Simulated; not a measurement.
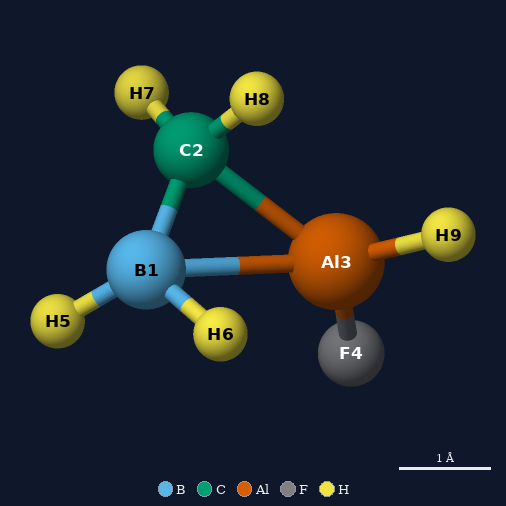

The atoms are numbered. Computed geometry: PBE0-D4/def2-TZVP optimisation. No frequency run is at hand to confirm it as a minimum.

What are the angles B1–C2–Al3, B1–C2–H8, B1–Al3–C2, B1–Al3–F4, B1–Al3–H9, C2–B1–H5, C2–B1–H6, C2–Al3–F4, Al3–B1–H6, Al3–C2–H7, Al3–C2–H8, F4–Al3–H9?

| angle | degrees |
| --- | --- |
| B1–C2–Al3 | 76.6 |
| B1–C2–H8 | 121.5 |
| B1–Al3–C2 | 40.1 |
| B1–Al3–F4 | 109.2 |
| B1–Al3–H9 | 123.8 |
| C2–B1–H5 | 127.8 |
| C2–B1–H6 | 115.7 |
| C2–Al3–F4 | 124.6 |
| Al3–B1–H6 | 64.4 |
| Al3–C2–H7 | 130.7 |
| Al3–C2–H8 | 82.9 |
| F4–Al3–H9 | 119.7 |

The PBE0-D4/def2-TZVP run behind this (9 atoms in its input) took 21 s of wall time on 2 threads of Arm Neoverse V2. The host was shared with other jobs. The program was a development build.
